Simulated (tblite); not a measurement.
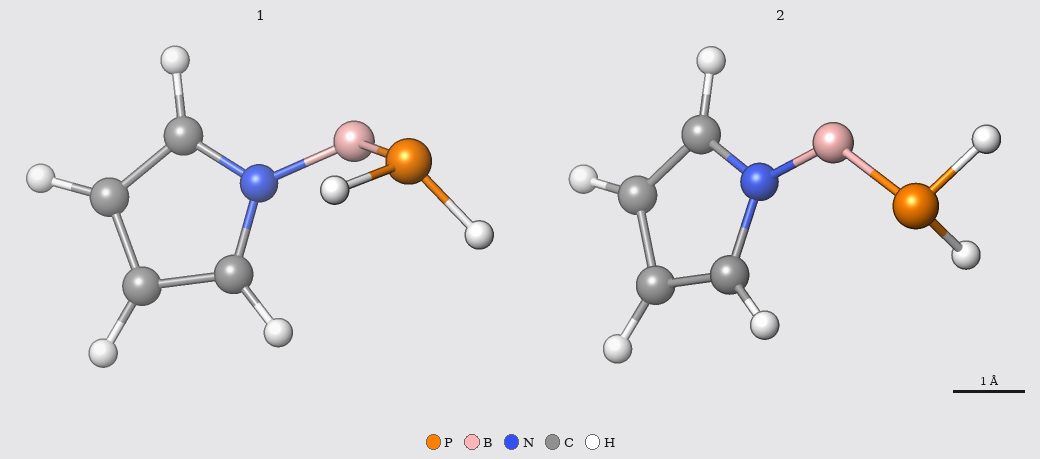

Two geometries of C₄H₆BNP (multiplicity 2), drawn at one scale. One is the start of a relaxation, the other its converged end. A ball-and-stick model, seen at a tilt.

Level of theory: GFN2-xTB geometry optimisation, gas phase (tblite). 

**Which of the two is the end point?**

Structure 2 is the relaxed one. The atom that moves furthest after the best rigid fit is an H atom (2.54 Å). Largest moves by element: H 2.54 Å, B 0.95 Å, P 0.67 Å, C 0.53 Å, N 0.49 Å. Some distances before and after: B–N 1.529 → 1.401 Å, B–P 1.928 → 1.855 Å, H–P 1.457 → 1.388 Å, C–N 1.343 → 1.388 Å. Bond angles that change, for instance: H–P–H 108.7° → 93.1°, B–P–H 108.8° → 98.5°, C–C–H 120.5° → 130.2°. Groups turn about B–P by about 75°, B–N by about 60°. After 115 geometry steps the energy has fallen by 1.241 eV.

Time and hardware: the GFN2-xTB geometry optimisation behind this (13 atoms in its input) needed 0.72 s of wall time on one thread of Arm Neoverse V1, with a peak memory of 0.18 GiB. The host was shared, so the time is rough.
